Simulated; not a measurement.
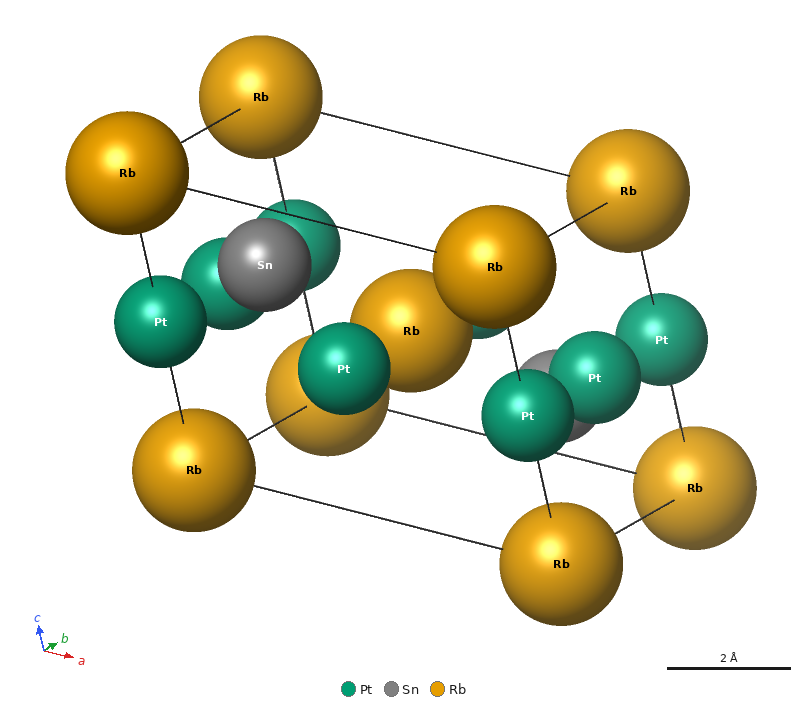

A spheres-only rendering, viewed slightly off an axis. The lines enclose the simulation cell; boundary atoms appear with their images.

```
CELL_PARAMETERS angstrom
3.19150 5.52784 0.00000
-3.19150 5.52784 0.00000
0.00000 -3.68523 5.27932
ATOMIC_POSITIONS crystal
Pt 0.00000 0.00000 0.50000
Pt 0.50000 0.00000 0.50000
Pt 0.00000 0.50000 0.50000
Sn 0.23510 0.23510 0.70530
Sn 0.76490 0.76490 0.29470
Rb 0.00000 0.00000 0.00000
Rb 0.50000 0.50000 0.50000
```

The numbers come from an electronic-structure code, DFT, PAW plane waves, PBE, using plane waves up to 420 eV, the zone sampled with 7×7×7 points, Fermi-Dirac smearing of 0.1 eV, no spin polarisation. The pressure of the cell is 47 GPa.

> What are the atomic charges by Bader's partition?

Rb +0.71 e; Sn +0.66 e; Pt -0.91 e.

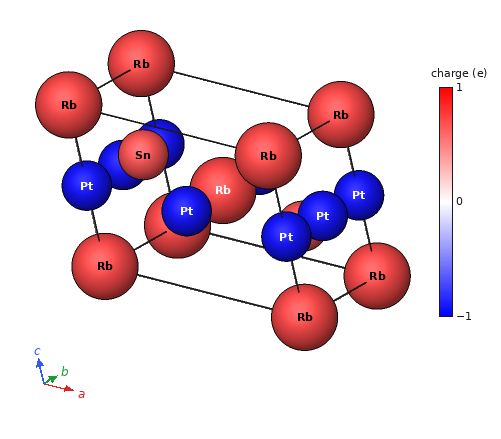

The atoms coloured by those charges.

The model is a generated cell, made by putting these elements into a known structure type (the compound may or may not exist in this form); its atoms and cell weren't optimised. It was run through an electronic-structure code as a DFT input.

At this level of theory the cell isn't at rest (compressed, at 47 GPa and forces up to 17.0 eV/Å), so its distances can differ from those at equilibrium, the more so the softer the solid.

The run behind this (7 atoms in its input) took 1.7 min of wall time on one thread (processor not recorded). The program was a development build.
